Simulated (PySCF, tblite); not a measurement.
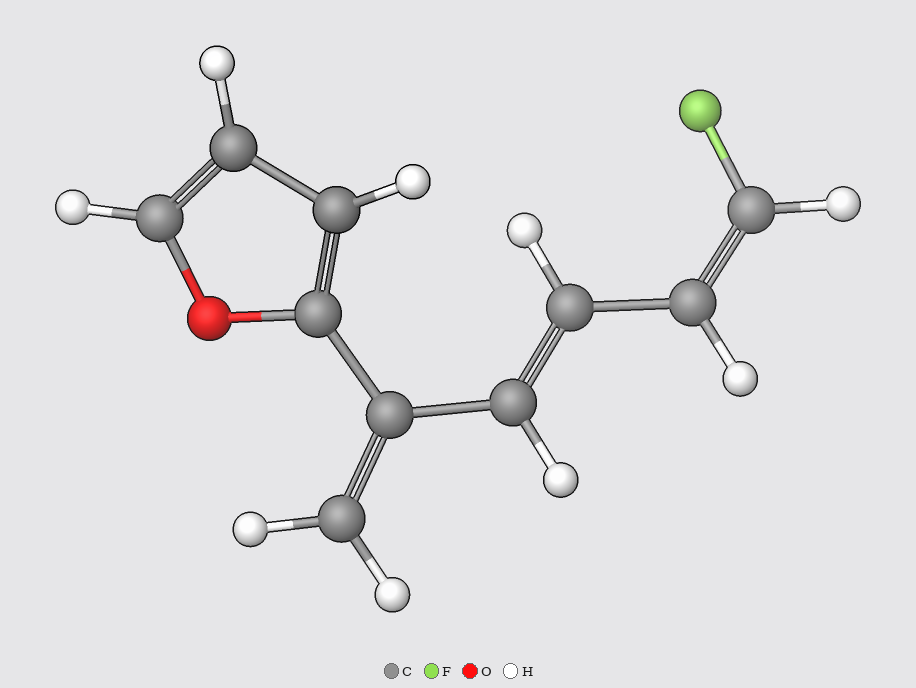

The picture shows a molecular structure as a ball-and-stick model.

The geometry was computed by an optimisation with GFN2-xTB. A GFN2-xTB frequency run at this geometry shows a minimum.

> What is the molecular formula?

C₁₀H₉FO, 21 atoms: 10 carbon, 9 hydrogen, 1 fluorine and 1 oxygen.

> Count the bonded pairs by element.

9 C–C, 9 C–H, 2 C–O, 1 C–F.

> Name functional groups in it.

Among them: alkene, C–F bond.

The parts below concern this one geometry. Atoms keep their numbers from picture to picture.

## Symmetry

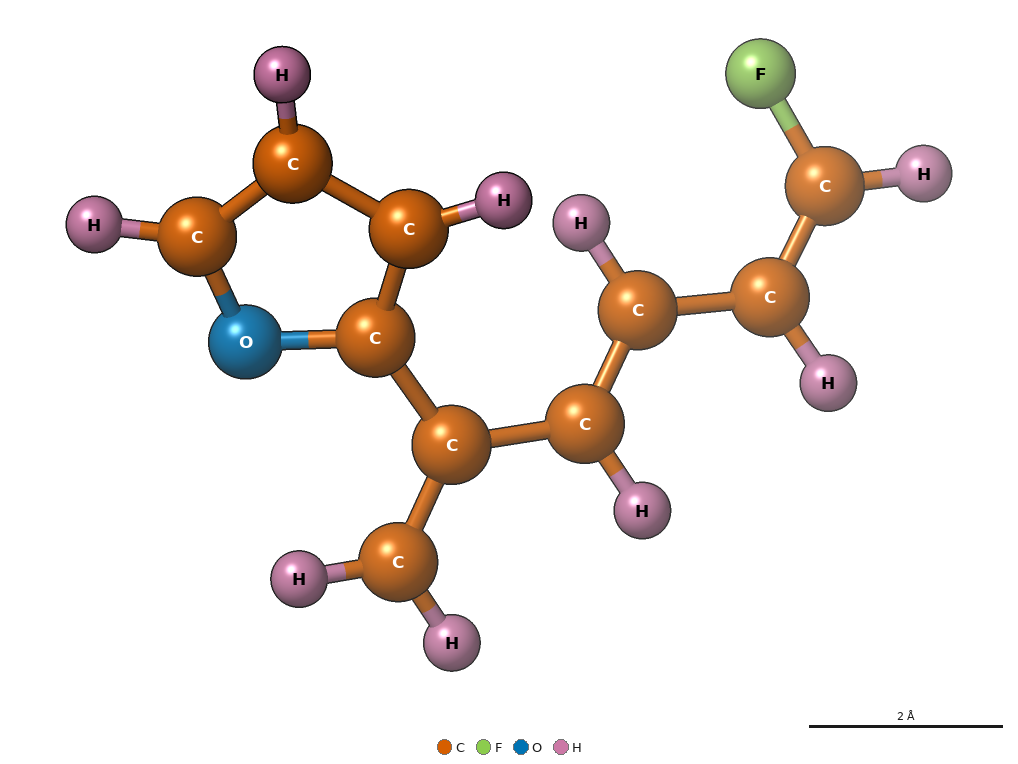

Atoms fade into the background with distance from the viewer. A GFN2-xTB frequency run at this geometry shows a minimum. Masses are those of the most abundant isotopes; constants are for the rigid equilibrium geometry.

> Classify the rotor and give the rotational constants (GHz).

An asymmetric top (C1): A = 1.55, B = 0.510, C = 0.398 GHz. Ray's parameter κ is −0.81, nearer the prolate limit.

## Electronic properties

A GFN2-xTB frequency run at this geometry shows a minimum. Method: PBE0/pcSseg-1, gas phase (PySCF 2.14.0).

Predict the main results.

- dipole moment: 1.06 D
- HOMO energy (Kohn–Sham orbital): −6.02 eV
- LUMO energy (Kohn–Sham orbital): −1.49 eV
- HOMO–LUMO gap: 4.53 eV

## Quadrupole coupling

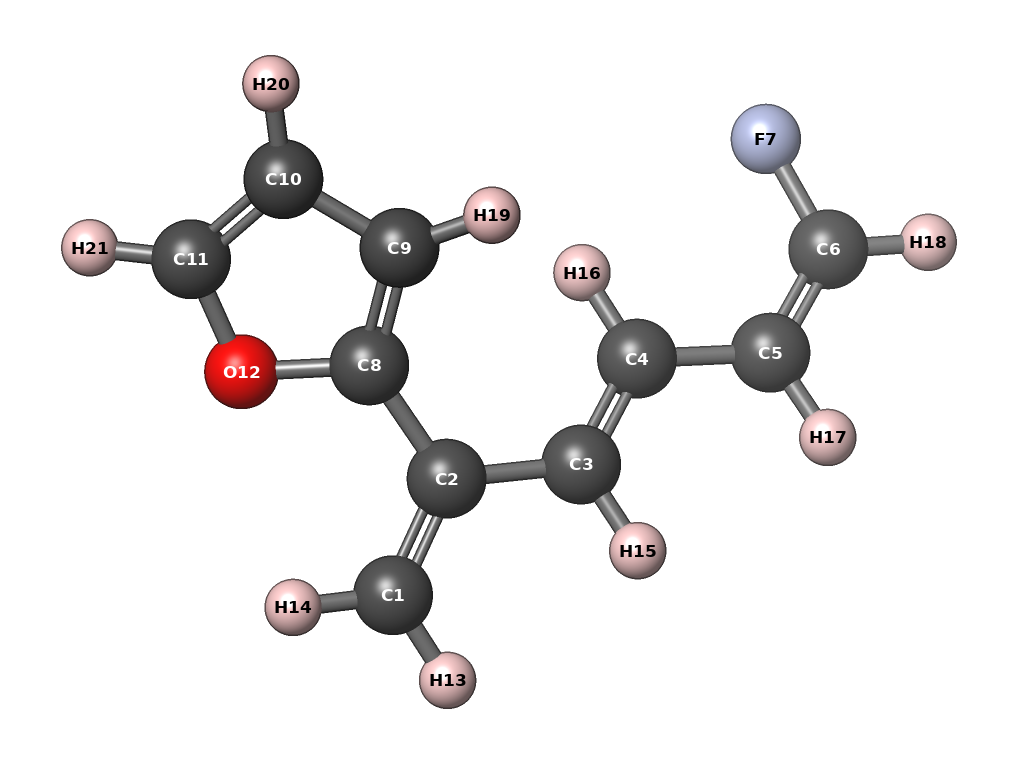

A GFN2-xTB frequency run at this geometry shows a minimum. Electric field gradients from the ground-state density, PBE0/pcSseg-1 (PySCF 2.14.0), non-relativistic apart from any core potentials.

Give the largest field-gradient component, the quadrupole coupling constant and the asymmetry for 17O at O12 (Q = −25.6 mb), 2H at H13 (Q = 2.86 mb), 2H at H14 (Q = 2.86 mb), 2H at H15 (Q = 2.86 mb), 2H at H16 (Q = 2.86 mb).

```json
{"atom": "O12", "V_zz (a.u.)": "1.442", "e²qQ/h (MHz)": "−8.67", "η": "0.05"}
{"atom": "H13", "V_zz (a.u.)": "0.338", "e²qQ/h (MHz)": "0.227", "η": "0.06"}
{"atom": "H14", "V_zz (a.u.)": "0.336", "e²qQ/h (MHz)": "0.226", "η": "0.06"}
{"atom": "H15", "V_zz (a.u.)": "0.320", "e²qQ/h (MHz)": "0.215", "η": "0.08"}
{"atom": "H16", "V_zz (a.u.)": "0.320", "e²qQ/h (MHz)": "0.215", "η": "0.06"}
```

## Charges

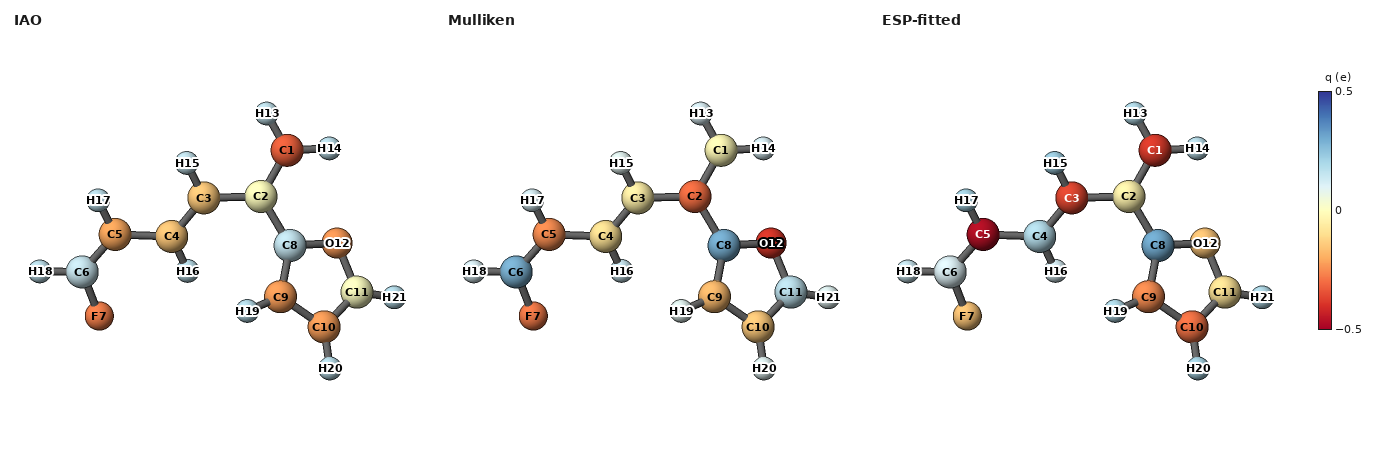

Atomic charges of one calculation by 3 schemes, on one colour scale. A GFN2-xTB frequency run at this geometry shows a minimum. Level of theory: PBE0/pcSseg-1 (PySCF 2.14.0).

> Which scheme gives the most polar picture (largest mean size of the charges)?

The ESP-fitted charges are the largest in size here, and the Mulliken charges the smallest.

> On which atom do the schemes disagree most?

On C1 (from −0.38 to −0.02 e).

List the charges (e), one line for each set of equivalent atoms.

| atom | IAO | Mulliken | ESP-fitted |
| --- | --- | --- | --- |
| C1 | −0.32 | −0.02 | −0.38 |
| C2 | 0.00 | −0.30 | −0.04 |
| C3 | −0.14 | −0.05 | −0.36 |
| C4 | −0.15 | −0.09 | 0.18 |
| C5 | −0.20 | −0.25 | −0.46 |
| C6 | 0.14 | 0.28 | 0.10 |
| F7 | −0.27 | −0.27 | −0.15 |
| C8 | 0.15 | 0.29 | 0.30 |
| C9 | −0.22 | −0.17 | −0.25 |
| C10 | −0.22 | −0.14 | −0.29 |
| C11 | 0.01 | 0.16 | −0.08 |
| O12 | −0.23 | −0.38 | −0.15 |
| H13 | 0.15 | 0.11 | 0.18 |
| H14 | 0.16 | 0.11 | 0.16 |
| H15 | 0.14 | 0.09 | 0.22 |
| H16 | 0.16 | 0.14 | 0.11 |
| H17 | 0.16 | 0.11 | 0.20 |
| H18 | 0.16 | 0.11 | 0.14 |
| H19 | 0.17 | 0.09 | 0.18 |
| H20 | 0.17 | 0.09 | 0.20 |
| H21 | 0.17 | 0.09 | 0.18 |

## NMR shielding

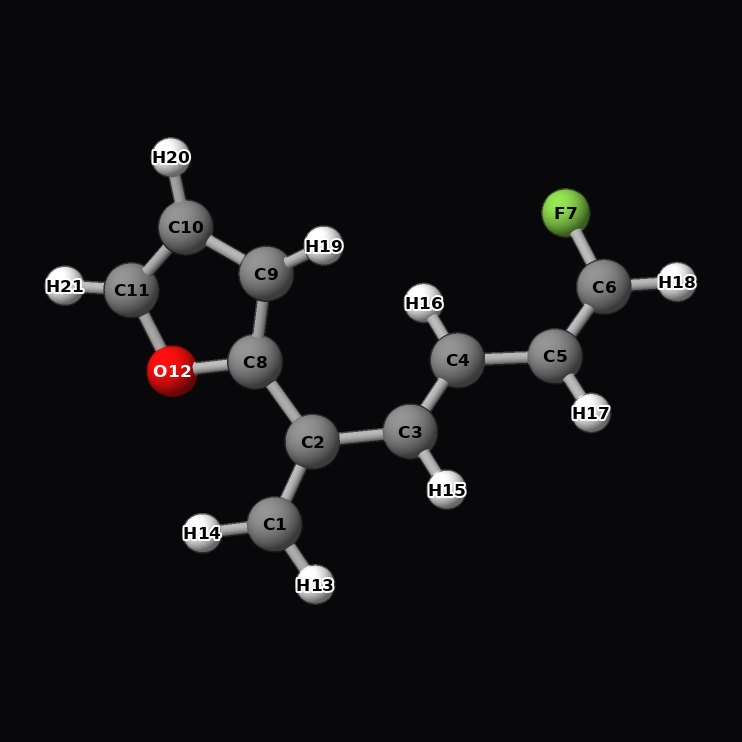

A GFN2-xTB frequency run at this geometry shows a minimum. Properties computed with GIAO PBE0/pcSseg-1 NMR shielding, non-relativistic, gas phase (PySCF 2.14.0). Principal shieldings σ11 ≤ σ22 ≤ σ33, span Ω = σ33 − σ11, skew κ = 3(σiso − σ22)/Ω.

Give the shielding tensors of the F atoms.

```csv
atom,σ11,σ22,σ33,σiso,Ω,κ
F7,184.6,264.3,424.2,291.0,239.6,0.33
```

Shieldings and span in ppm.

Mulliken values depend strongly on the basis set and can even reverse the polarity of a bond.

Wall time with 21 atoms in the input: PBE0/pcSseg-1 NMR shielding in PySCF, 72 s, on one thread of Arm Neoverse V2. The hosts were shared, so the times are rough.
